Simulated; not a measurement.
**Cl₂FGeH: density, localisation and related maps**

Input

```
crystal:
  periodic: [false, false, false]
  atoms:
    - { symbol: Ge, position_ang: [0.0, 0.0, 0.0] }
    - { symbol: H, position_ang: [0.0, 0.0, 1.55] }
    - { symbol: Cl, position_ang: [2.0935, 0.0, -0.7393] }
    - { symbol: Cl, position_ang: [-1.0456, 1.8115, -0.7393] }
    - { symbol: F, position_ang: [-0.7913, -1.3709, -0.5594] }
basis:
  gaussian: { orbitals: def2-SVP }
hamiltonian:
  xc: pbe0
  dispersion: d4
relax:
  f_tol: 0.02
  max_steps: 40
output:
  orbitals: {}
```

Launched as:

```sh
dft run input.yaml --threads 1 --pin off --max-ram 2048MiB --backend cpu --events-out ev --progress --plain --runs-dir out
```

The fields are those of the run's last geometry, not of the input's.

The calculation used RKS PBE0-D4/def2-SVP.

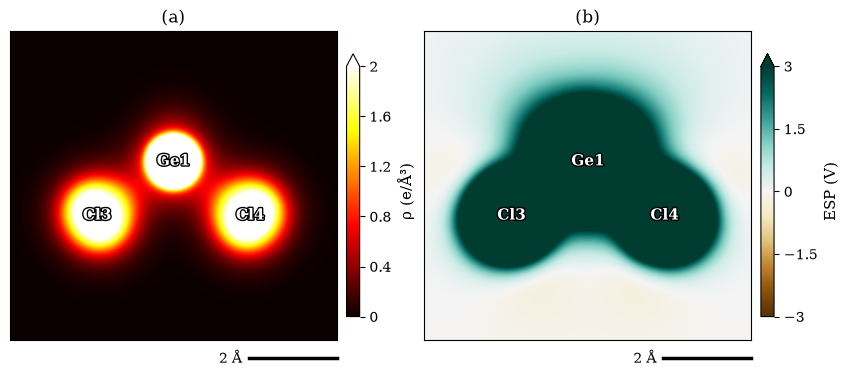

Figure 1. (a) electron density; (b) molecular electrostatic potential on the plane of atoms Cl3, Ge1 and Cl4.

Q: Describe what can be read from this map.

A: The plane passes through Ge and Cl nuclei. Ge–Cl (2.13 Å): the density is about 0.77 e/Å³ at the midpoint. The potential has no marked negative region in this plane.

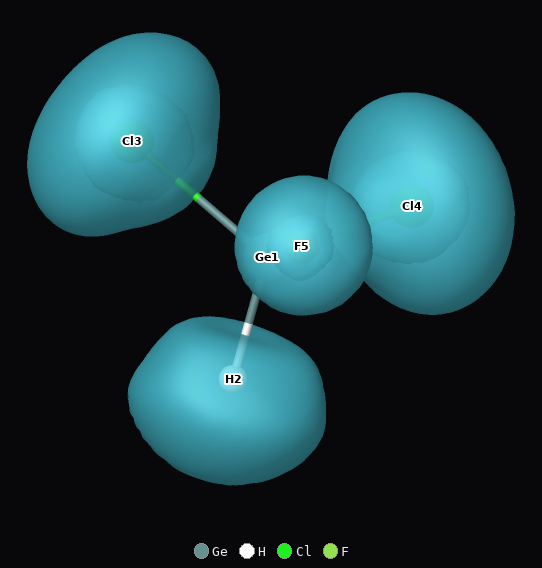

Figure 2. Isosurface of the ELF at 0.75 (cyan), seen at an oblique angle. Core shells and regions of very low density are left out.

Q: Describe the localisation domains.

A: The surface consists of one region around a hydrogen nucleus, two regions wrapped around Cl (the valence shell of each) and one region wrapped around F (its valence shell). Along the contacts the grid gives the following. Ge–F (1.72 Å): the ELF peaks at about 0.80 in the valence shell of F, 0.5 Å from its nucleus, and is about 0.25 at the midpoint. Ge–Cl (2.13 Å): the ELF peaks at about 0.85 in the valence shell of Cl, 0.8 Å from its nucleus, and is about 0.65 at the midpoint.

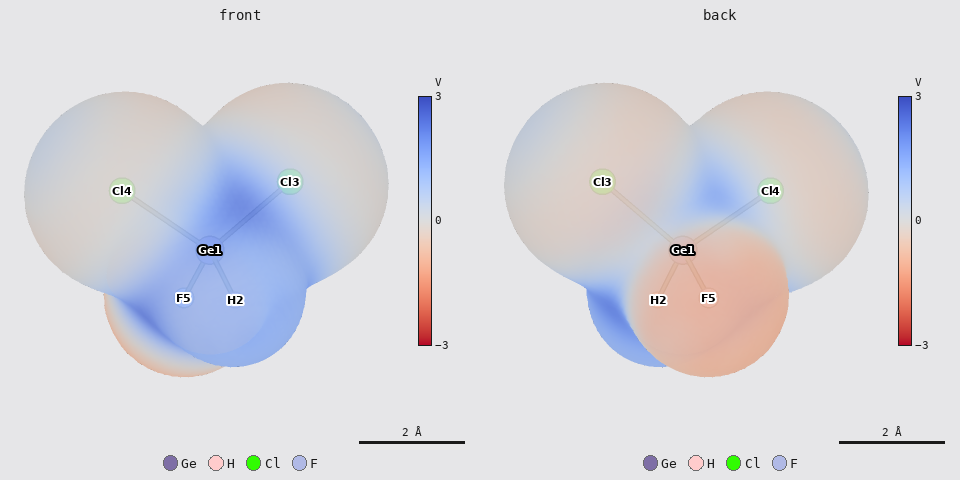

Figure 3. The molecular electrostatic potential painted on the density surface at 0.002 e/bohr³, seen from the front and from behind; the colour scale runs from red (negative) to blue (positive).

Q: Where is the surface potential most negative and most positive?

A: The most negative region (about −1.0 V) lies over F5, the most positive (about +2.0 V) over Ge1. Cl3 shows a σ-hole: about +0.3 V at the tip opposite its bond, against about −0.1 V on its flanks. Cl4 shows a σ-hole: about +0.3 V at the tip opposite its bond, against about −0.1 V on its flanks.

Run time: the PBE0-D4/def2-SVP relaxation behind this (5 atoms in its input) took 18 s (wall time) on one thread of Arm Neoverse V1, with a peak memory of 0.19 GiB. The host was shared, and the program was a development build.
